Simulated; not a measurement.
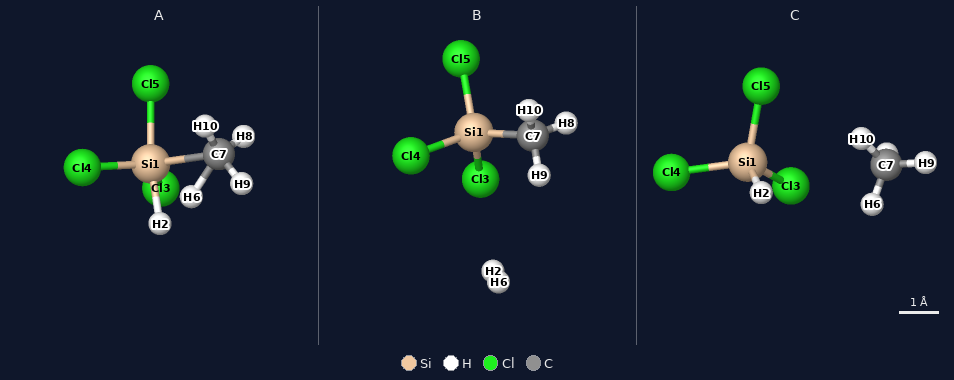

Three geometries of CH5Cl3Si: a saddle point and the two minima that it joins, in shuffled order. Style: ball-and-stick. Shown at a tilt. Sticks join atoms that are closer than about 1.2 times the sum of their covalent radii (a little more with hydrogen).

Stationary points at PBE0-D4/def2-TZVP, single-point energies with CCSD(T)/CBS (def2-TZVPP where no basis is named). The energies are electronic, without zero-point or thermal terms, and both ends are the minima reached downhill from the saddle, with any fragments still in contact. CCSD(T)/CBS stands for a frozen-core estimate: MP2 correlation extrapolated from def2-TZVPP and def2-QZVPP, CCSD(T) minus MP2 from the smaller set.

Question: Identify the saddle point and describe the reaction.

Answer: Frame A is the saddle point. Counted by bonded pieces, C holds CH₄ + SiHCl₃ and B holds CH₃Cl₃Si + H₂. From C over the saddle to B, bonds form: Si1–C7 (3.91 → 2.12 → 1.84 Å), H2–H6 (2.92 → 1.15 → 0.75 Å). Bonds break: Si1–H2 (1.47 → 1.62 → 3.66 Å), H6–C7 (1.09 → 1.34 → 3.89 Å). The saddle has one imaginary mode, 1361i cm⁻¹. With CCSD(T)/CBS the barrier is 76.9 kcal/mol from C and 74.3 kcal/mol from B, and B lies 2.6 kcal/mol above C.

Cost: 3 of the runs behind this (PBE0-D4/def2-TZVP vibrational analysis; inputs of 10 atoms) needed 3.4 to 4.5 min of wall time each, on 8 threads of Intel Xeon at 2.5 GHz. Launch command: `dft run in.yaml --threads 8 --pin off --events-out ev --progress --plain --max-ram 19148MiB`. The hosts were shared, so the times are rough. The program was a development build.
